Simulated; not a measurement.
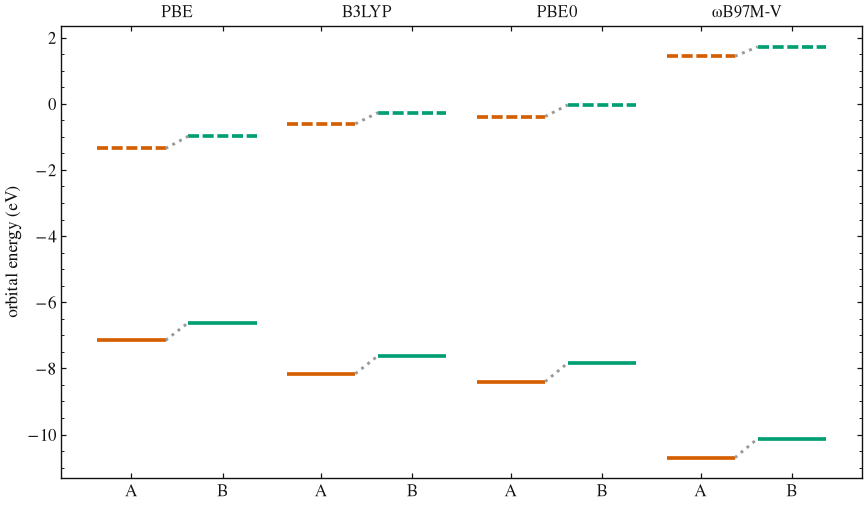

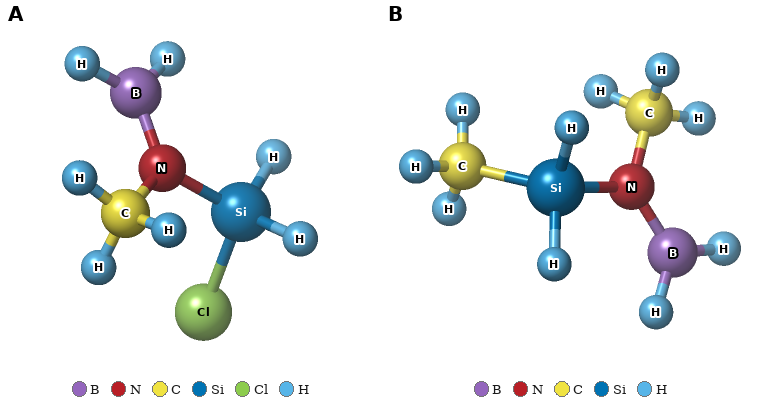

One change: A, CH₇BClNSi (SMILES BN(C)[SiH2]Cl), becomes B, C₂H₁₀BNSi (SMILES BN(C)[SiH2]C). Cl on Si is replaced by CH₃. HOMO (solid) and LUMO (dashed) computed in def2-TZVPP at PBE0-D4/def2-TZVP geometries, both minima by their frequencies, gas phase. Empty levels above zero depend strongly on the basis.

### What does the change do to HOMO and LUMO?

PBE: the HOMO rises by 0.54 eV, the LUMO rises by 0.37 eV, and the separation goes from 5.80 to 5.63 eV. B3LYP: the HOMO rises by 0.55 eV, the LUMO rises by 0.34 eV, and the separation goes from 7.55 to 7.35 eV. PBE0: the HOMO rises by 0.57 eV, the LUMO rises by 0.35 eV, and the separation goes from 8.01 to 7.80 eV. ωB97M-V: the HOMO rises by 0.58 eV, the LUMO rises by 0.29 eV, and the separation goes from 12.13 to 11.85 eV.

### Do the functionals agree on the effect?

They agree on the direction for both levels; the HOMO shift lies between 0.54 and 0.58 eV and the LUMO shift between 0.29 and 0.37 eV, while the separations themselves differ by up to 6.3 eV between functionals.

Known limits of this run: one conformer of each flexible molecule.
